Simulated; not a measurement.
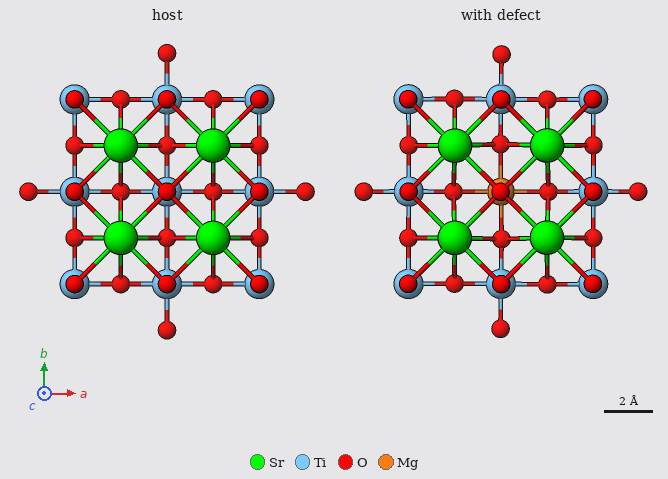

Left: perfect SrTiO3. Right: the same region with one point defect, after relaxing the atoms in a supercell of 40 sites. A ball-and-stick model of the atoms within 6.0 Å of one point, in a slice 4.2 Å thick across the line of sight, seen along the c axis.

Level of theory: DFT, PBEsol, PAW, plane waves. (plane-wave cutoff 420 eV; k-point mesh 1 × 1 × 1; mesh shifted by (0.25, 0.25, 0.25); collinear spin) Fermi-Dirac smearing of 0.01 eV. A uniform background neutralises the charged cell. The axes drawn are those of the host's conventional cell.

Q: What kind of defect was made?

A: A titanium atom is replaced by magnesium.

The charge state of the cell is +1.

Q: What does the relaxation do around it?

A: In the host the Ti atom has 6 O at 1.95 Å; the Mg atom ends with 6 O at 2.00 Å. Of the host's atoms, an oxygen atom moves furthest from its site, by 0.06 Å. The cell's net moment is 3.00 μB.

Limits of the set-up: the periodic images lie only 7.8 Å apart, so the values are limited by the cell's size; the cell is charged, on a uniform background, and energies carry no finite-size correction.

Run time: the PBEsol relaxation behind this (40 atoms in its input) took 41 s (wall time) on 7 threads of Arm Neoverse V2. Launch command: `dft run in.yaml --threads 7 --pin off --max-ram 13300MiB --runs-dir r --events-out ev --progress --plain`. The machine was shared with other jobs. The program was a development build.
